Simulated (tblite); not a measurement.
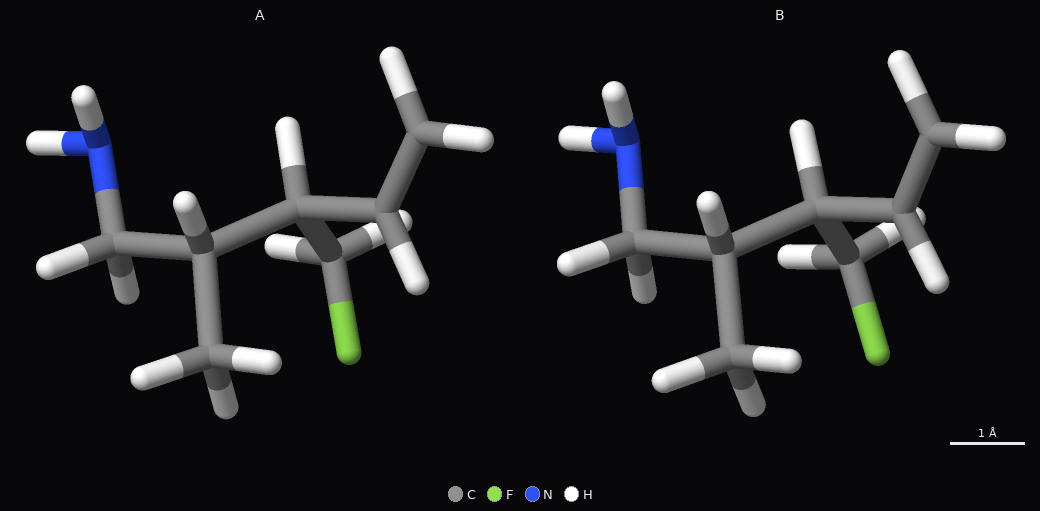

Two geometries of C7H14FN, drawn at one scale. One is the start of a relaxation, the other its converged end. The picture is a stick view, seen at a tilt.

Method: GFN2-xTB geometry optimisation, gas phase in tblite. 

> Which geometry has the lower energy?

Structure B is the relaxed one. After 64 geometry steps the energy has fallen by 11.0 kJ/mol. An H atom moves most after the best rigid fit: 0.19 Å. Largest moves by element: H 0.19 Å, N 0.12 Å, F 0.12 Å, C 0.09 Å. Near-neighbour distances that change, for instance: C–C 1.539 → 1.502 Å, C–C 1.555 → 1.535 Å, C–H 1.095 → 1.077 Å, C–F 1.363 → 1.376 Å. Among the angles between lasting bonds that change: N–C–H 108.5° → 112.8°, C–C–H 106.5° → 109.5°, H–C–H 106.7° → 109.6°. Cost: 0.76 s on 1 thread of Arm Neoverse N1, on a shared host.
